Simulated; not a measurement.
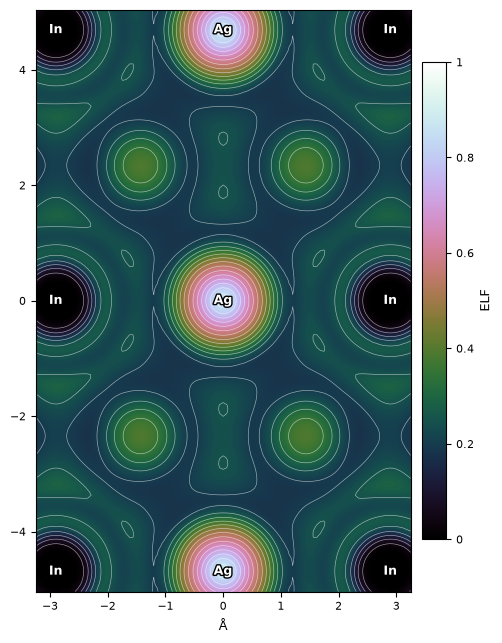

*InAg3. ELF on the (100) plane of the conventional cell.*

Space group P6₃/mmc; a generated structure, not necessarily the stable one.

All numbers below come from an electronic-structure code, DFT LDA, scalar-relativistic, plane waves, PAW.

In a PAW calculation such maps are meaningful between the atoms, not at the nuclei.

Question: Describe what can be read from this map.

Answer: The section cuts through Ag and In sites.
Atoms just off the plane (Ag, 0.8 Å away) can leave unmarked features too.
In–Ag (2.90 Å): the ELF is about 0.25 at the midpoint (no localised pair shows between them).
The features right at Ag lie inside the PAW spheres, where the map follows smoothed inner orbitals and isn't to be read closely.

The LDA cell relaxation behind this (8 atoms in its input) took 6.4 min (wall time) on 4 threads of Arm Neoverse N1, with a peak memory of 1.4 GiB. The host was shared with other jobs. The program was a development build.
